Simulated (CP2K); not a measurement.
# CH3Cl3Si (methyltrichlorosilane): PBE/cc-pVDZ

What is the energy change on altering one bond length of CH3Cl3Si (methyltrichlorosilane) at PBE/cc-pVDZ? 

Program for the calculation: CP2K 2026.2.

4 further runs of the same task are left out: 2 that didn't finish, 2 set aside as unsound or not needed.

## (1) The system as given

CH3Cl3Si: 8 atoms, total charge 0, spin state singlet. SMILES: `C[Si](Cl)(Cl)Cl`. Geometry: relaxed at PBE0-D4/def2-TZVP.

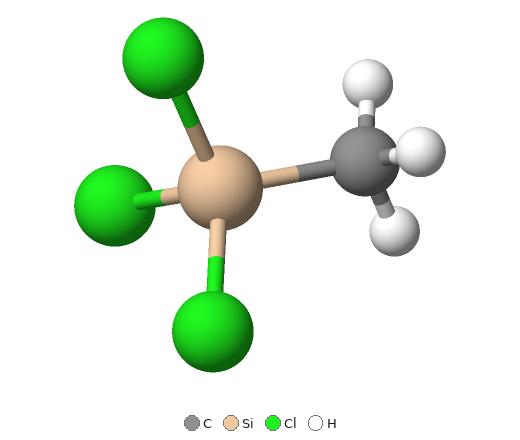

The structure, seen from a chosen angle (carbon grey, silicon light orange, chlorine green, hydrogen white).

## (2) The energy at PBE/cc-pVDZ

molecule.inp

```
&GLOBAL
   PROJECT molecule
   RUN_TYPE ENERGY
   PRINT_LEVEL MEDIUM
&END GLOBAL

&FORCE_EVAL
   METHOD QS
   &DFT
      BASIS_SET_FILE_NAME ./cc_pvdz.basis
      POTENTIAL_FILE_NAME POTENTIAL
      &QS
         METHOD GAPW
         EPS_DEFAULT 1.0E-10
      &END QS
      &MGRID
         CUTOFF 280
         REL_CUTOFF 50
         NGRIDS 4
      &END MGRID
      &POISSON
         PERIODIC NONE
         POISSON_SOLVER MULTIPOLE
      &END POISSON
      &SCF
         SCF_GUESS ATOMIC
         EPS_SCF 1.0E-07
         MAX_SCF 150
         ADDED_MOS 3
         &DIAGONALIZATION
            ALGORITHM STANDARD
         &END DIAGONALIZATION
         &MIXING
            METHOD PULAY_MIXING
            ALPHA 0.4
            NBUFFER 4
         &END MIXING
      &END SCF
      &XC
         &XC_FUNCTIONAL
            &GGA_X_PBE
            &END GGA_X_PBE
            &GGA_C_PBE
            &END GGA_C_PBE
         &END XC_FUNCTIONAL
      &END XC
      &PRINT
         &MOMENTS
            PERIODIC F
            REFERENCE COM
            MAX_MOMENT 1
         &END MOMENTS
         &MO ON
            ENERGIES T
            OCCUPATION_NUMBERS T
            NDIGITS 6
            &EACH
               QS_SCF 0
            &END EACH
            ADD_LAST NUMERIC
         &END MO
         &LOWDIN ON
         &END LOWDIN
         &HIRSHFELD OFF
         &END HIRSHFELD
      &END PRINT
   &END DFT
   &SUBSYS
      &CELL
         ABC 11 10.6 11.1
         PERIODIC NONE
      &END CELL
      &COORD
         C      4.432200     4.591500     6.594800
         Si     5.730000     5.069000     5.380000
         Cl     7.521500     4.231100     5.875100
         Cl     5.227000     4.441600     3.506500
         Cl     5.962300     7.094100     5.334900
         H      4.316600     3.505900     6.609500
         H      4.712800     4.932200     7.593500
         H      3.478500     5.046300     6.319500
      &END COORD
      &KIND C
         BASIS_SET cc-pVDZ
         POTENTIAL ALL
         LEBEDEV_GRID 194
         RADIAL_GRID 100
      &END KIND
      &KIND Si
         BASIS_SET cc-pVDZ
         POTENTIAL ALL
         LEBEDEV_GRID 194
         RADIAL_GRID 100
      &END KIND
      &KIND Cl
         BASIS_SET cc-pVDZ
         POTENTIAL ALL
         LEBEDEV_GRID 194
         RADIAL_GRID 100
      &END KIND
      &KIND H
         BASIS_SET cc-pVDZ
         POTENTIAL ALL
         LEBEDEV_GRID 194
         RADIAL_GRID 100
      &END KIND
   &END SUBSYS
&END FORCE_EVAL
```

The run is started by

```sh
$ OMP_NUM_THREADS=1 cp2k.psmp -i molecule.inp > molecule.out 2>&1
```

The program printed:

```text
CP2K| version string:                                       CP2K version 2026.2
[...]
 GLOBAL| Method name                                                        CP2K
[...]
 GLOBAL| Run type                                                         ENERGY
[...]
 DFT| Spin restricted Kohn-Sham (RKS) calculation                            RKS
 DFT| Multiplicity                                                             1
[...]
 DFT| Charge                                                                   0
[...]
 FUNCTIONAL| GGA_X_PBE:
[...]
 FUNCTIONAL| GGA_C_PBE:
[...]
 QS| Method:                                                                GAPW
[...]
 QS| Density cutoff [a.u.]:                                                140.0
[...]
 QS| Relative density cutoff [a.u.]:                                        25.0
[...]
                             - Atoms:                                          8
[...]
                             - Spherical basis functions:                    101
[...]
 Number of electrons:                                                         74
[...]
     1 NoMix/Diag. 0.40E+00    1.5     1.00453404     -1710.0265904085 -1.71E+03
[...]
    23 Pulay/Diag. 0.40E+00    1.7     0.00000008     -1709.4066816329  2.81E-07
  *** SCF run converged in    23 steps ***
[...]
  Overlap energy of the core charge distribution:               0.00000255071914
  Self energy of the core charge distribution:               -755.53185493051456
  Core Hamiltonian energy:                                   -964.34448399835833
  Hartree energy:                                             184.10672881815788
  Exchange-correlation energy:                                -18.34562934297939
[...]
                     Mulliken Population Analysis
 #  Atom  Element  Kind  Atomic population                           Net charge
       1     C        1          6.162520                             -0.162520
       2     Si       2         13.585605                              0.414395
       3     Cl       3         17.158560                             -0.158560
       4     Cl       3         17.158361                             -0.158361
       5     Cl       3         17.157386                             -0.157386
       6     H        4          0.926227                              0.073773
       7     H        4          0.925755                              0.074245
       8     H        4          0.925587                              0.074413
 # Total charge                             74.000000                  0.000000
[...]
  Dipole moment [Debye]
    X= -0.1516795E+01 Y= -0.5475581E+00 Z=  0.1416289E+01  Total=      2.1462433
 ENERGY| Total FORCE_EVAL ( QS ) energy [hartree]          -1709.406681632925938
[...]
```

Run time: 42 s. Hardware: 1 thread of Intel Xeon Platinum 8488C (Sapphire Rapids), shared host; peak memory 1 GiB.

## (3) The distorted shape, same level

molecule.xyz

```xyz
8

C     -0.326503     0.222316     2.184889
Si     0.971297     0.699816     0.970089
Cl     2.762797    -0.138084     1.465189
Cl     0.065900    -0.429500    -2.402200
Cl     1.203597     2.724916     0.924989
H     -0.442103    -0.863284     2.199589
H     -0.045903     0.563016     3.183589
H     -1.280203     0.677116     1.909589
```

mol.inp

```
&GLOBAL
   PROJECT_NAME mol
   RUN_TYPE ENERGY
   PRINT_LEVEL MEDIUM
&END GLOBAL

&FORCE_EVAL
   METHOD Quickstep
   &DFT
      BASIS_SET_FILE_NAME ./cc_pvdz.basis
      POTENTIAL_FILE_NAME POTENTIAL
      &QS
         METHOD GAPW
         EPS_DEFAULT 1.0E-10
      &END QS
      &MGRID
         CUTOFF 280
         REL_CUTOFF 50
         NGRIDS 4
      &END MGRID
      &POISSON
         PERIODIC NONE
         POISSON_SOLVER MULTIPOLE
      &END POISSON
      &SCF
         SCF_GUESS ATOMIC
         EPS_SCF 1.0E-07
         MAX_SCF 80
         ADDED_MOS 3
         &DIAGONALIZATION
            ALGORITHM STANDARD
         &END DIAGONALIZATION
         &MIXING
            METHOD BROYDEN_MIXING
            ALPHA 0.3
            NBUFFER 4
         &END MIXING
      &END SCF
      &XC
         &XC_FUNCTIONAL
            &GGA_X_PBE
            &END GGA_X_PBE
            &GGA_C_PBE
            &END GGA_C_PBE
         &END XC_FUNCTIONAL
      &END XC
      &PRINT
         &MOMENTS
            PERIODIC F
            REFERENCE COM
            MAX_MOMENT 1
         &END MOMENTS
         &MO ON
            ENERGIES T
            OCCUPATION_NUMBERS T
            NDIGITS 6
            &EACH
               QS_SCF 0
            &END EACH
            ADD_LAST NUMERIC
         &END MO
         &LOWDIN ON
         &END LOWDIN
         &HIRSHFELD OFF
         &END HIRSHFELD
         &MO_MOLDEN ON
            NDIGITS 8
         &END MO_MOLDEN
      &END PRINT
   &END DFT
   &SUBSYS
      &CELL
         ABC 11 10.6 12.6
         PERIODIC NONE
      &END CELL
      &TOPOLOGY
         COORD_FILE_NAME molecule.xyz
         COORD_FILE_FORMAT XYZ
         &CENTER_COORDINATES
         &END CENTER_COORDINATES
      &END TOPOLOGY
      &KIND C
         BASIS_SET cc-pVDZ
         POTENTIAL ALL
         LEBEDEV_GRID 194
         RADIAL_GRID 100
      &END KIND
      &KIND Si
         BASIS_SET cc-pVDZ
         POTENTIAL ALL
         LEBEDEV_GRID 194
         RADIAL_GRID 100
      &END KIND
      &KIND Cl
         BASIS_SET cc-pVDZ
         POTENTIAL ALL
         LEBEDEV_GRID 194
         RADIAL_GRID 100
      &END KIND
      &KIND H
         BASIS_SET cc-pVDZ
         POTENTIAL ALL
         LEBEDEV_GRID 194
         RADIAL_GRID 100
      &END KIND
   &END SUBSYS
&END FORCE_EVAL
```

The run is started by

```sh
$ OMP_NUM_THREADS=1 cp2k.psmp -i mol.inp > mol.out 2>&1
```

The program printed:

```text
CP2K| version string:                                       CP2K version 2026.2
[...]
 GLOBAL| Method name                                                        CP2K
[...]
 GLOBAL| Run type                                                         ENERGY
[...]
 DFT| Spin restricted Kohn-Sham (RKS) calculation                            RKS
 DFT| Multiplicity                                                             1
[...]
 DFT| Charge                                                                   0
[...]
 FUNCTIONAL| GGA_X_PBE:
[...]
 FUNCTIONAL| GGA_C_PBE:
[...]
 QS| Method:                                                                GAPW
[...]
 QS| Density cutoff [a.u.]:                                                140.0
[...]
 QS| Relative density cutoff [a.u.]:                                        25.0
[...]
                             - Atoms:                                          8
[...]
                             - Spherical basis functions:                    101
[...]
 Number of electrons:                                                         74
[...]
     1 NoMix/Diag. 0.30E+00    1.5     1.00396441     -1709.6988077481 -1.71E+03
[...]
    55 Broy./Diag. 0.30E+00    1.5     0.00000009     -1709.2801864013 -7.19E-08
  *** SCF run converged in    55 steps ***
[...]
  Overlap energy of the core charge distribution:               0.00000254149890
  Self energy of the core charge distribution:               -755.53185493051456
  Core Hamiltonian energy:                                   -964.60791277546127
  Hartree energy:                                             184.32707052452972
  Exchange-correlation energy:                                -18.17899801178043
[...]
                     Mulliken Population Analysis
 #  Atom  Element  Kind  Atomic population                           Net charge
       1     C        1          6.171775                             -0.171775
       2     Si       2         13.556724                              0.443276
       3     Cl       3         17.089362                             -0.089362
       4     Cl       3         17.387384                             -0.387384
       5     Cl       3         17.087747                             -0.087747
       6     H        4          0.902504                              0.097496
       7     H        4          0.902903                              0.097097
       8     H        4          0.901602                              0.098398
 # Total charge                             74.000000                 -0.000000
[...]
  Dipole moment [Debye]
    X=  0.2596554E-01 Y=  0.1380541E+01 Z=  0.7124633E+01  Total=      7.2572011
 ENERGY| Total FORCE_EVAL ( QS ) energy [hartree]          -1709.280186401262199
[...]
```

It took 91 s on 1 thread of Intel Xeon Platinum 8488C (Sapphire Rapids), shared host; peak memory 1.1 GiB.

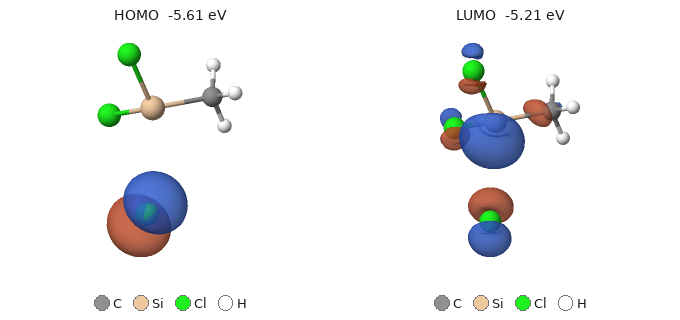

Frontier orbitals of this run, surfaces at ±0.2 Å^-3/2.

## (4) Outcome

At PBE/cc-pVDZ:

| quantity | value |
| --- | --- |
| first shape: total energy | -1709.40668 Eh |
| first shape: dipole moment | 2.15 D |
| first shape: HOMO energy | -7.60 eV |
| first shape: LUMO energy | -0.55 eV |
| first shape: HOMO–LUMO gap | 7.05 eV |
| distorted shape: total energy | -1709.28019 Eh |
| distorted shape: dipole moment | 7.26 D |
| distorted shape: HOMO energy | -5.61 eV |
| distorted shape: LUMO energy | -5.21 eV |
| distorted shape: HOMO–LUMO gap | 0.40 eV |
| energy change with the Si2–Cl4 bond stretched from 2.039 to 3.670 Å | 3.442 eV |

In words: One bond (distorted shape) is far stretched, which a spin-restricted single reference describes badly; a broken-symmetry solution may lie lower. With the Si2–Cl4 bond stretched from 2.039 to 3.670 Å the energy rises by 3.44 eV (332 kJ/mol). The first shape isn't relaxed at this level, so the change isn't measured from a minimum. A restricted reference can't describe the breaking bond well at this length.
